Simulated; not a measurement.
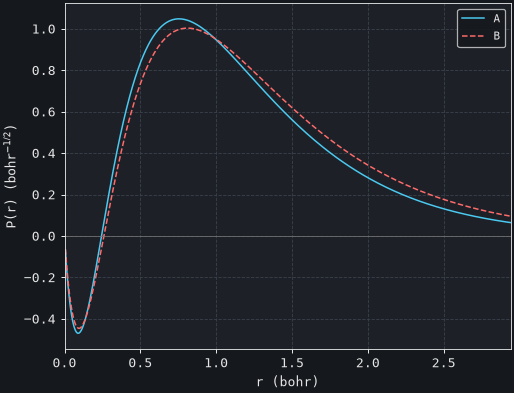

Two nuclei with the same 8 electrons, [He] 2s2 2p4 (2p1/2: 2, 2p3/2: 2), were computed: F⁺; Z = 8.5 with 8 electrons. Theory: Dirac Kohn-Sham, LDA (Slater exchange, Perdew-Wang correlation), spin-unpolarised, spherical densities, finite nucleus (computed with the in-house radial solver).

The plot shows P(r) = r R(r) of the 2s orbital in both runs (large components where relativistic).

Question: Assign A and B.

Answer: A is F⁺ (⟨r⟩ = 0.967 bohr, eigenvalue −47.1 eV); B is Z = 8.5 with 8 electrons (⟨r⟩ = 1.05 bohr, eigenvalue −34.5 eV). The larger nuclear charge pulls the orbital in.

Two timed runs behind this needed 0.04 s of wall time each, on one thread (processor not recorded).
